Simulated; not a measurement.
# Simulated STM of Pd(110) with every third atom of each close-packed row removed

Aim: Tersoff-Hamann images and vacuum spectra of Pd(110) with every third atom of each close-packed row removed.

Calculated with an electronic-structure code; plane-wave DFT, PBE, built-in PAW, in the first sound run; inputs show where later runs differ.

### Step 1. The structure

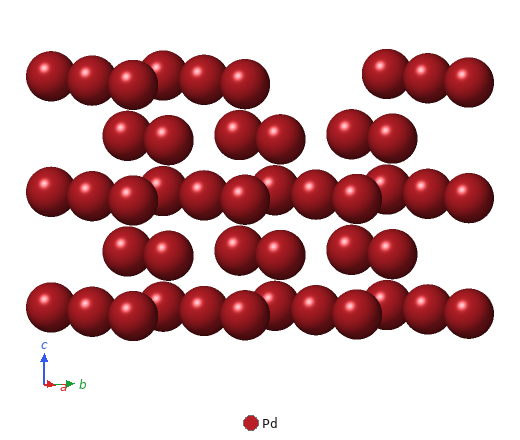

The cell as given, from the side, with the c axis up (palladium red). 2×1×1 cells are drawn. Some periodic images of atoms are drawn too.

The cell holds 14 atoms: 14 Pd. Its edges and angles: a = 3.890 Å, b = 8.252 Å, c = 22.501 Å, α = 90.0°, β = 90.0°, γ = 90.0°. Vacuum lies along c.

### Step 2. Relaxing the slab

The structure is relaxed first, because levels and dipoles at a surface follow the positions of the outer atoms.

The input, input.yaml:

```yaml
crystal:
  lattice:
    - [3.89, 0.0, 0.0]
    - [0.0, 8.2519361364, 0.0]
    - [0.0, 0.0, 22.5012907576]
  atoms:
    - { symbol: Pd, position: [0.0, 0.0, 0.377756107] }
    - { symbol: Pd, position: [0.0, 0.33333333, 0.377756107] }
    - { symbol: Pd, position: [0.0, 0.66666667, 0.377756107] }
    - { symbol: Pd, position: [0.5, 0.16666667, 0.4388780535] }
    - { symbol: Pd, position: [0.5, 0.5, 0.4388780535] }
    - { symbol: Pd, position: [0.5, 0.83333333, 0.4388780535] }
    - { symbol: Pd, position: [0.0, 0.0, 0.5] }
    - { symbol: Pd, position: [0.0, 0.33333333, 0.5] }
    - { symbol: Pd, position: [0.0, 0.66666667, 0.5] }
    - { symbol: Pd, position: [0.5, 0.16666667, 0.5611219465] }
    - { symbol: Pd, position: [0.5, 0.5, 0.5611219465] }
    - { symbol: Pd, position: [0.5, 0.83333333, 0.5611219465] }
    - { symbol: Pd, position: [0.0, 0.0, 0.622243893] }
    - { symbol: Pd, position: [0.0, 0.33333333, 0.622243893] }
kpoints:
  mp_grid: { grid: [7, 4, 1] }
hamiltonian:
  xc: pbe
scf:
  occupations: { method: fermi_dirac, width: 0.1 }
  convergence: { dr2_threshold: 1.0e-08 }
efield:
  axis: 3
  dipole_correction: true
  ramp_position: 0.97
  ramp_width: 0.06
relax:
  f_tol: 0.015
  max_steps: 90
  constraints: [{ sites: [0, 1, 2, 3, 4, 5] }]
output:
  write_potential: true
  write_density: true
  volumetric_format: npy
```

Command:

```
dft run input.yaml --threads 4 --pin off --max-ram 6144MiB --backend cpu --events-out ev --progress --plain --runs-dir out
```

Numbers of over 12 decimals in the logs are rounded to 6 here.

Output:

```text
Engine: dft, aarch64-unknown-linux-gnu
Pseudopotentials: kind: paw
Pseudopotential: Pd, paw, valence charge 18, recommended cutoff 420 eV (normal), Pd.paw
Functional definition: PBE
  parameter kappa = 0.804
  parameter beta = 0.066725
  exchange = pbe_x(kappa = kappa, mu = beta*pi^2/3)
  correlation = pbe_c(beta = beta)
Crystal: 14 atoms, lattice volume = 722.292 Å³
Basis set: ecut = 420 eV, 14173 PW (Γ), exchange–correlation on 54×120×320 points (8 copies of the dense FFT grid, shifted against one another)
Bands: 152, of which v1, the nominal top of the filled ones, is band 126 counted from 1 (125 counted from 0)
Symmetry: 4 space group operations
Space group: Pmm2 (ITA 25), of the structure as read, at distance tolerance 9.0e-5 Å
k-points: 12 of 28
Non-local potential: Pd, projectors of the file, l = 0: 2, l = 1: 2, l = 2: 2, l = 3: 1
PAW form: soft (Blöchl's): semilocal exchange-correlation on the pseudo side does not see the compensation charge
PAW one-centre angular grid: Pd, 590 points (default); XC on 64 Gauss nodes
Initial density: superposition of atomic densities (neutral atoms: chi_scale 0, normalization atom), corrected by the library's trained network
Initial wavefunctions: pseudopotential atomic-orbital guess
Functional: x = pbe(κ = 0.804, μ = 0.219515), c = pbe(β = 0.066725)
SCF iter   1: F=—  HF=-97613.544850 eV  |F-HF|=—  |Δ(HF+E_count)|=         —  Δρ=6.14e-3  dr2=1.10e0  ethr=1.77e-3  p=0.004 e·Å  D=8.96e-4 V/Å  ΔV_dip=-0.02 eV  dr2_dipole=7.33e-2  V_vac-E_F(+/−)=4.54/4.56 eV  ⟨swp⟩=7.2  Hψ=7662  notcnv=0  defer=64
efield: sawtooth ramp at fractional position 0.9700 (set: `efield.ramp_position`, or a place that a band, a saddle search or an elastic batch's reference lends), width 0.0600; the density the first Hamiltonian is built on has a dipole p = 0.004 e·Å; the dipole correction subtracts the counter field D = 8.96e-4 V/Å, which shifts the + side's vacuum level by -0.02 eV against the − side's; the planar-averaged density in the ramp window peaks in size at 2.2e-6 e/Å³
preconditioner: auto → LDOS  [metal: Δε(μ)=0.004 eV  Ē_g=6.278 eV  σ=0.100 eV  W_gap=0.01  n_scr=160 (ndim 8)  ℏωp=16.3 eV  f_vac=0.641  D(μ)=29.15/eV (n_scr^D=242)  β→1.0]
SCF iter   2: F=—  HF=-97613.529029 eV  |F-HF|=—  |Δ(HF+E_count)|=   1.58e-2  Δρ=4.59e-3  dr2=1.96e-1  ethr=4.38e-4  p=0.025 e·Å  D=6.14e-3 V/Å  ΔV_dip=-0.14 eV  dr2_dipole=7.14e-4  V_vac-E_F(+/−)=4.67/4.81 eV  ⟨swp⟩=2.8  Hψ=2576  notcnv=0  defer=123
SCF iter   3: F=—  HF=-97613.510250 eV  |F-HF|=—  |Δ(HF+E_count)|=   1.88e-2  Δρ=1.80e-3  dr2=1.10e-1  ethr=7.79e-5  p=0.019 e·Å  D=4.82e-3 V/Å  ΔV_dip=-0.11 eV  dr2_dipole=1.41e-3  V_vac-E_F(+/−)=4.64/4.74 eV  ⟨swp⟩=2.0  Hψ=2724  notcnv=0  defer=123
SCF iter   4: F=—  HF=-97613.504687 eV  |F-HF|=—  |Δ(HF+E_count)|=   5.56e-3  Δρ=9.96e-4  dr2=1.26e-2  ethr=4.37e-5  p=0.022 e·Å  D=5.52e-3 V/Å  ΔV_dip=-0.12 eV  dr2_dipole=7.03e-5  V_vac-E_F(+/−)=4.66/4.79 eV  ⟨swp⟩=2.2  Hψ=2237  notcnv=0  defer=123
SCF iter   5: F=—  HF=-97613.505359 eV  |F-HF|=—  |Δ(HF+E_count)|=   6.72e-4  Δρ=3.52e-4  dr2=2.36e-3  ethr=4.98e-6  p=0.023 e·Å  D=5.64e-3 V/Å  ΔV_dip=-0.13 eV  dr2_dipole=2.11e-4  V_vac-E_F(+/−)=4.66/4.79 eV  ⟨swp⟩=2.0  Hψ=2372  notcnv=0  defer=123
SCF iter   6: F=—  HF=-97613.505552 eV  |F-HF|=—  |Δ(HF+E_count)|=   1.93e-4  Δρ=1.38e-4  dr2=2.50e-4  ethr=9.36e-7  p=0.022 e·Å  D=5.44e-3 V/Å  ΔV_dip=-0.12 eV  dr2_dipole=6.68e-6  V_vac-E_F(+/−)=4.66/4.78 eV  ⟨swp⟩=1.9  Hψ=2071  notcnv=0  defer=123
SCF iter   7: F=—  HF=-97613.505572 eV  |F-HF|=—  |Δ(HF+E_count)|=   1.99e-5  Δρ=6.79e-5  dr2=7.02e-5  ethr=9.91e-8  p=0.022 e·Å  D=5.48e-3 V/Å  ΔV_dip=-0.12 eV  dr2_dipole=2.14e-6  V_vac-E_F(+/−)=4.66/4.79 eV  ⟨swp⟩=1.9  Hψ=2227  notcnv=0  defer=123
SCF iter   8: F=—  HF=-97613.505689 eV  |F-HF|=—  |Δ(HF+E_count)|=   1.17e-4  Δρ=3.20e-5  dr2=1.48e-5  ethr=2.79e-8  p=0.022 e·Å  D=5.45e-3 V/Å  ΔV_dip=-0.12 eV  dr2_dipole=3.80e-8  V_vac-E_F(+/−)=4.66/4.78 eV  ⟨swp⟩=1.3  Hψ=1789  notcnv=0  defer=123
SCF iter   9: F=—  HF=-97613.504958 eV  |F-HF|=—  |Δ(HF+E_count)|=   7.31e-4  Δρ=1.29e-5  dr2=2.77e-6  ethr=5.87e-9  p=0.022 e·Å  D=5.44e-3 V/Å  ΔV_dip=-0.12 eV  dr2_dipole=2.51e-7  V_vac-E_F(+/−)=4.66/4.78 eV  ⟨swp⟩=1.8  Hψ=2049  notcnv=0  defer=121
SCF iter  10: F=—  HF=-97613.504958 eV  |F-HF|=—  |Δ(HF+E_count)|=   7.96e-7  Δρ=4.54e-6  dr2=2.80e-7  ethr=1.10e-9  p=0.022 e·Å  D=5.45e-3 V/Å  ΔV_dip=-0.12 eV  dr2_dipole=9.47e-9  V_vac-E_F(+/−)=4.66/4.78 eV  ⟨swp⟩=1.9  Hψ=1920  notcnv=0  defer=121
SCF iter  11: F=—  HF=-97613.504959 eV  |F-HF|=—  |Δ(HF+E_count)|=   5.59e-7  Δρ=1.40e-6  dr2=3.26e-8  ethr=1.11e-10  p=0.022 e·Å  D=5.45e-3 V/Å  ΔV_dip=-0.12 eV  dr2_dipole=8.72e-10  V_vac-E_F(+/−)=4.66/4.78 eV  ⟨swp⟩=2.0  Hψ=2504  notcnv=0  defer=121
SCF iter  12: F=-97613.504959 eV  HF=-97613.504959 eV  |F-HF|=1.49e-8  |Δ(HF+E_count)|=   2.37e-8  Δρ=7.56e-7  dr2=8.94e-9  ethr=3.97e-12  p=0.022 e·Å  D=5.45e-3 V/Å  ΔV_dip=-0.12 eV  dr2_dipole=8.63e-11  V_vac-E_F(+/−)=4.66/4.78 eV  ⟨swp⟩=8.9  Hψ=11239  notcnv=0
SCF 1 converged in 12 iterations: F = -97613.504959 eV  dr2 = 8.94e-9
  greatest PAW one-centre occupation: 0.999 electrons in one spin orbital (limit 2), on the Pd atom at site 13 (counted from 0), in its partial waves of l = 0
relax step   1: F+E_penalty+E_count = -97613.50495903 eV  Δ(F+E_penalty+E_count) = +0.000e0 eV  max|allowed force component| = 6.334e-1 eV/Å  Δτ_max = 0.0000 Å  (12 SCF iters, accepted)
Initial density: handed on by an earlier stage of this run
Initial wavefunctions: those handed on with the density
iter 1 solved again at ethr=5.69e-4 eV; its pass at ethr=3.10e-3 eV (dr2=1.43e0 eV) is discarded
SCF iter   1: F=—  HF=-97613.748781 eV  |F-HF|=—  |Δ(HF+E_count)|=         —  Δρ=8.74e-3  dr2=1.40e0  ethr=5.69e-4  p=0.022 e·Å  D=5.45e-3 V/Å  ΔV_dip=-0.12 eV  dr2_dipole=2.82e-1  V_vac-E_F(+/−)=4.66/4.78 eV  ⟨swp⟩=1.3  Hψ=6116  notcnv=0  defer=124
efield: sawtooth ramp at fractional position 0.9700 (set: `efield.ramp_position`, or a place that a band, a saddle search or an elastic batch's reference lends), width 0.0600; the density the first Hamiltonian is built on has a dipole p = 0.022 e·Å; the dipole correction subtracts the counter field D = 5.45e-3 V/Å, which shifts the + side's vacuum level by -0.12 eV against the − side's; the planar-averaged density in the ramp window peaks in size at 3.4e-6 e/Å³
preconditioner: auto → LDOS  [metal: Δε(μ)=0.002 eV  Ē_g=6.320 eV  σ=0.100 eV  W_gap=0.00  n_scr=160 (ndim 8)  ℏωp=16.3 eV  f_vac=0.640  D(μ)=29.00/eV (n_scr^D=242)  β→1.0]
[...]
SCF iter   1: F=—  HF=-97613.650413 eV  |F-HF|=—  |Δ(HF+E_count)|=         —  Δρ=1.53e-3  dr2=1.48e-2  ethr=1.88e-4  p=0.018 e·Å  D=4.63e-3 V/Å  ΔV_dip=-0.10 eV  dr2_dipole=5.89e-4  V_vac-E_F(+/−)=4.70/4.81 eV  ⟨swp⟩=3.2  Hψ=3367  notcnv=0  defer=130
efield: sawtooth ramp at fractional position 0.9700 (set: `efield.ramp_position`, or a place that a band, a saddle search or an elastic batch's reference lends), width 0.0600; the density the first Hamiltonian is built on has a dipole p = 0.018 e·Å; the dipole correction subtracts the counter field D = 4.63e-3 V/Å, which shifts the + side's vacuum level by -0.10 eV against the − side's; the planar-averaged density in the ramp window peaks in size at 2.8e-6 e/Å³
preconditioner: auto → LDOS  [metal: Δε(μ)=0.004 eV  Ē_g=6.341 eV  σ=0.100 eV  W_gap=0.01  n_scr=160 (ndim 8)  ℏωp=16.3 eV  f_vac=0.640  D(μ)=29.03/eV (n_scr^D=242)  β→1.0]
SCF iter   2: F=—  HF=-97613.650165 eV  |F-HF|=—  |Δ(HF+E_count)|=   2.48e-4  Δρ=9.99e-4  dr2=1.49e-2  ethr=5.86e-6  p=0.015 e·Å  D=3.71e-3 V/Å  ΔV_dip=-0.08 eV  dr2_dipole=1.40e-3  V_vac-E_F(+/−)=4.72/4.80 eV  ⟨swp⟩=2.9  Hψ=3693  notcnv=0  defer=130
SCF iter   3: F=—  HF=-97613.647242 eV  |F-HF|=—  |Δ(HF+E_count)|=   2.92e-3  Δρ=3.62e-4  dr2=2.01e-3  ethr=5.86e-6  p=0.018 e·Å  D=4.61e-3 V/Å  ΔV_dip=-0.10 eV  dr2_dipole=6.46e-5  V_vac-E_F(+/−)=4.70/4.80 eV  ⟨swp⟩=2.0  Hψ=2812  notcnv=0  defer=130
SCF iter   4: F=—  HF=-97613.646860 eV  |F-HF|=—  |Δ(HF+E_count)|=   3.82e-4  Δρ=1.15e-4  dr2=2.12e-4  ethr=7.96e-7  p=0.018 e·Å  D=4.53e-3 V/Å  ΔV_dip=-0.10 eV  dr2_dipole=2.93e-5  V_vac-E_F(+/−)=4.70/4.80 eV  ⟨swp⟩=2.2  Hψ=2899  notcnv=0  defer=130
SCF iter   5: F=—  HF=-97613.646849 eV  |F-HF|=—  |Δ(HF+E_count)|=   1.03e-5  Δρ=5.43e-5  dr2=8.17e-5  ethr=8.40e-8  p=0.018 e·Å  D=4.42e-3 V/Å  ΔV_dip=-0.10 eV  dr2_dipole=3.26e-6  V_vac-E_F(+/−)=4.70/4.80 eV  ⟨swp⟩=2.0  Hψ=2429  notcnv=0  defer=130
SCF iter   6: F=—  HF=-97613.646894 eV  |F-HF|=—  |Δ(HF+E_count)|=   4.50e-5  Δρ=2.33e-5  dr2=1.03e-5  ethr=3.24e-8  p=0.018 e·Å  D=4.43e-3 V/Å  ΔV_dip=-0.10 eV  dr2_dipole=3.57e-7  V_vac-E_F(+/−)=4.70/4.80 eV  ⟨swp⟩=1.1  Hψ=1695  notcnv=0  defer=130
SCF iter   7: F=—  HF=-97613.646177 eV  |F-HF|=—  |Δ(HF+E_count)|=   7.18e-4  Δρ=7.73e-6  dr2=1.06e-6  ethr=4.10e-9  p=0.018 e·Å  D=4.40e-3 V/Å  ΔV_dip=-0.10 eV  dr2_dipole=1.34e-7  V_vac-E_F(+/−)=4.70/4.80 eV  ⟨swp⟩=2.2  Hψ=2405  notcnv=0  defer=130
SCF iter   8: F=—  HF=-97613.646177 eV  |F-HF|=—  |Δ(HF+E_count)|=   5.30e-7  Δρ=3.57e-6  dr2=3.19e-7  ethr=4.21e-10  p=0.018 e·Å  D=4.40e-3 V/Å  ΔV_dip=-0.10 eV  dr2_dipole=4.94e-8  V_vac-E_F(+/−)=4.70/4.80 eV  ⟨swp⟩=1.4  Hψ=1900  notcnv=0  defer=130
SCF iter   9: F=—  HF=-97613.646177 eV  |F-HF|=—  |Δ(HF+E_count)|=   1.77e-7  Δρ=1.47e-6  dr2=3.98e-8  ethr=1.27e-10  p=0.018 e·Å  D=4.41e-3 V/Å  ΔV_dip=-0.10 eV  dr2_dipole=1.49e-9  V_vac-E_F(+/−)=4.70/4.80 eV  ⟨swp⟩=1.7  Hψ=1955  notcnv=0  defer=130
SCF iter  10: F=-97613.646178 eV  HF=-97613.646178 eV  |F-HF|=2.16e-8  |Δ(HF+E_count)|=   3.05e-8  Δρ=6.59e-7  dr2=5.21e-9  ethr=3.97e-12  p=0.018 e·Å  D=4.41e-3 V/Å  ΔV_dip=-0.10 eV  dr2_dipole=2.00e-12  V_vac-E_F(+/−)=4.70/4.80 eV  ⟨swp⟩=8.5  Hψ=11116  notcnv=0
SCF 3 converged in 10 iterations: F = -97613.646178 eV  dr2 = 5.21e-9
relax step   3: F+E_penalty+E_count = -97613.64617755 eV  Δ(F+E_penalty+E_count) = -5.212e-3 eV  max|allowed force component| = 1.236e-2 eV/Å  Δτ_max = 0.0227 Å  (10 SCF iters, accepted)
NSCF: frozen V_eff on 12 k-points
the band table was solved once a step of the walk had ended and its energy, with any forces and stress, was formed, with the checks that follow a solve (9158 applications of the Hamiltonian). They found nothing against the state; the energy, forces and stress were not computed again (output.eigenvalues in the input reference)
WARN: The output density's exchange-correlation potential varies sharply where the density is thin. Do not read a vacuum level from v_tot or v_xc, or from such a field of the output density. On a cell that repeats whose density bears no net charge and no dipole along the vacuum's axis use v_es (v_loc + v_h of the components); under efield.dipole_correction with no amplitude use v_es + v_field, which holds any externa [...]
SCF converged after 10 iterations
Free energy (F): -97613.646178 eV
Harris-Foulkes:  -97613.646178 eV  (|F-HF|=2.16e-8)
Internal energy: -97612.717100 eV  (E = F + TS)
E sigma→0 (E₀):  -97613.181639 eV
Entropy (-TS):   -0.929078 eV (-66.363 meV/atom)
Fermi energy:    2.247042 eV
Dipole field:    D = 0.004408 V/Å  (p = 0.017596 e·Å, saw-weighted, corrected)
Work function:   Φ+ = 4.7029 eV   Φ− = 4.8021 eV
Levels:          The Fermi level and band energies are counted from a zero that moves with the ramp; work functions are not
--- Per-component energies (eV) ---
  E_band       = -6243.294387
  E_kinetic    = 7186.184899
  E_local      = -362851.604829  (includes V_loc(G=0)·N_el)
  E_nonlocal   = 3049.348142
  E_hartree    = 176969.684640
  E_xc         = -2348.985597
  E_vxc        = -2944.963330  (∫ρ·V_xc dr)
  E_paw        = -52509.507462  (= ΣΔE_a)
  E_vpaw       = -4621.813055  (= ΣTr[D̂ρ^β])
  E_aug_tail   = 0.003007  (compensation charges beyond the density's cutoff)
  E_efield     = 0.000039  (sawtooth field / dipole correction)
  E_vefield    = 0.185724  (∫n·V_field dr)
  E_ewald      = 132892.160062
  E_smearing   = -0.929078  (= −TS)
  E_closure    = 0.000000  (closes the sum)
  Σ components = -97613.646178   (vs F -97613.646178, Δ=0.00e0)
--- Forces (eV/Å), atoms counted from 1 ---
  atom   1  Pd     0.00000000    -0.01104107     0.22164775
  atom   2  Pd     0.00000000     0.01104107     0.22164775
  atom   3  Pd     0.00000000     0.00000000     0.28206551
  atom   4  Pd     0.00000000    -0.00000000    -0.34525912
  atom   5  Pd     0.00000000     0.17522979    -0.18560421
  atom   6  Pd     0.00000000    -0.17522979    -0.18560421
  atom   7  Pd     0.00000000     0.00365105    -0.00761945
  atom   8  Pd     0.00000000    -0.00365105    -0.00761945
  atom   9  Pd     0.00000000     0.00000000     0.01236249
  atom  10  Pd     0.00000000    -0.00000000    -0.01007104
  atom  11  Pd     0.00000000    -0.00416214    -0.00026471
  atom  12  Pd     0.00000000     0.00416214    -0.00026471
  atom  13  Pd     0.00000000    -0.01127147     0.00229998
  atom  14  Pd     0.00000000     0.01127147     0.00229998
  max |Σ_I F_I| component: 1.66e-5 eV/Å
--- Band table (eV; the first three rows and the last of 12) ---
  k-point 0: bands = [... 122 lower, 2.0673, 2.0751, 2.1467, 2.2235, 2.3168, 2.3741, 2.3981, 2.4586, ... 22 higher]
  k-point 1: bands = [... 122 lower, 2.0658, 2.1187, 2.1261, 2.2536, 2.3233, 2.3391, 2.5410, 2.5520, ... 22 higher]
  k-point 2: bands = [... 122 lower, 2.0774, 2.0967, 2.1521, 2.2670, 2.2922, 2.2948, 2.5676, 2.5715, ... 22 higher]
  k-point 11: bands = [... 122 lower, 2.1455, 2.2405, 2.2432, 2.2504, 2.3460, 2.3563, 3.1509, 3.3513, ... 22 higher]
--- Relaxed structure (3 steps of the walk, 3 accepted, 0 SCFs on fresh bases) ---
  F+E_penalty+E_count = -97613.64617755 eV   max|allowed force component| = 1.236e-2 eV/Å
  atoms:
    - { symbol: Pd, position: [0.0, 1.666666669754489e-9, 0.377756] }
    - { symbol: Pd, position: [0.0, 0.333333, 0.377756] }
    - { symbol: Pd, position: [0.0, 0.666667, 0.377756] }
    - { symbol: Pd, position: [0.5, 0.166667, 0.4388780535] }
    - { symbol: Pd, position: [0.5, 0.500000, 0.4388780535] }
    - { symbol: Pd, position: [0.5, 0.833333, 0.4388780535] }
    - { symbol: Pd, position: [0, -0.000873047, 0.500528] }
    - { symbol: Pd, position: [0, 0.334206, 0.500528] }
    - { symbol: Pd, position: [0.0, 0.666667, 0.505118] }
    - { symbol: Pd, position: [0.5, 0.166667, 0.565188] }
    - { symbol: Pd, position: [0.5, 0.504304, 0.566566] }
    - { symbol: Pd, position: [0.5, 0.829029, 0.566566] }
    - { symbol: Pd, position: [0.0, -0.00292704, 0.620811] }
    - { symbol: Pd, position: [0, 0.336260, 0.620811] }
```

The job ended after 2.4 min (4 threads of Arm Neoverse V1, shared host; peak memory 2.5 GiB).

The steps of the relaxation:

| step | energy less that of the first step (eV) | largest force component (eV/Å) |
| --- | --- | --- |
| 1 | 0.0000 | 0.6334 |
| 2 | -0.1360 | 0.1554 |
| 3 | -0.1412 | 0.0124 |

Forces are held to the 4 operations that the run works with; a distortion that breaks them can't arise in this run.

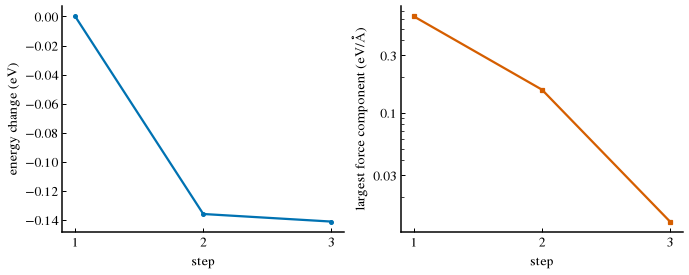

Energy and largest force along the relaxation.

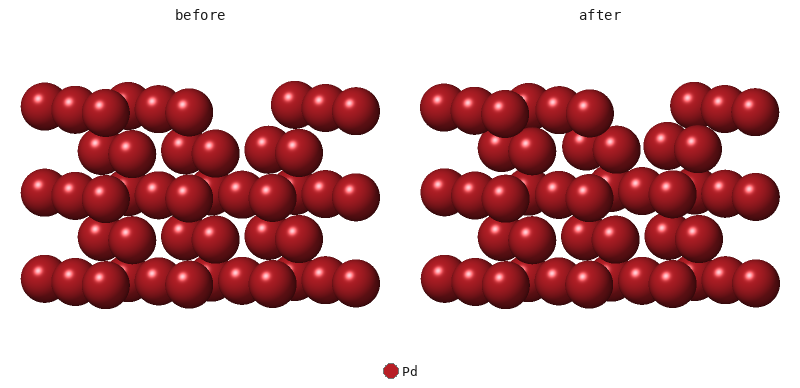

Before and after, at one scale.

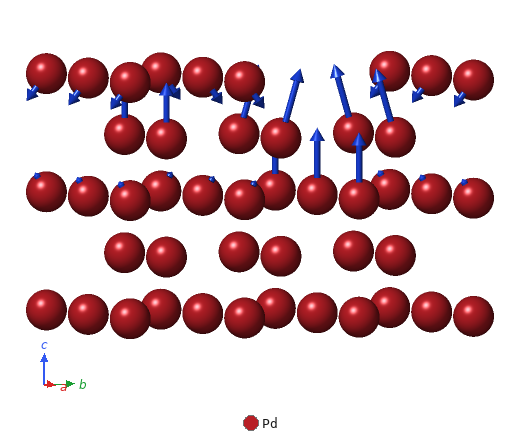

Displacements in the relaxation, exaggerated; the longest in the cell stands for 0.13 Å. 2×1×1 cells are drawn. Some periodic images of atoms are drawn too.

The atoms that moved most (Å):

| atom | dx | dy | dz | length |
| --- | --- | --- | --- | --- |
| Pd11 | 0.000 | 0.036 | 0.123 | 0.128 |
| Pd12 | 0.000 | -0.036 | 0.123 | 0.128 |
| Pd9 | 0.000 | 0.000 | 0.115 | 0.115 |
| Pd10 | 0.000 | 0.000 | 0.091 | 0.091 |
| Pd14 | 0.000 | 0.024 | -0.032 | 0.040 |
| Pd13 | 0.000 | -0.024 | -0.032 | 0.040 |
| Pd8 | 0.000 | 0.007 | 0.012 | 0.014 |
| Pd7 | 0.000 | -0.007 | 0.012 | 0.014 |

This step gave:

* energy at zero smearing: -97613.1816 eV
* work function, upper face: 4.703 eV
* work function, lower face: 4.802 eV
* dipole along the normal: 0.01760 e·Å
* step between the vacuum levels: -0.09919 eV

The relaxation took 3 steps and lowered the energy by 0.14 eV; the largest force on the free atoms ends at 0.012 eV/Å.

The work function of the upper face is 4.70 eV.

[end of part 1 of 3]

[Logs are printed without paths, hosts, clocks, repeated set-up lines and the standing remarks that a program may print on its own settings, such as how far it seeks lower states.]

[Hosts, paths, dates, database ids (printed as entryN), source tags and the programs' standing remarks are cut or masked in the printed files.]
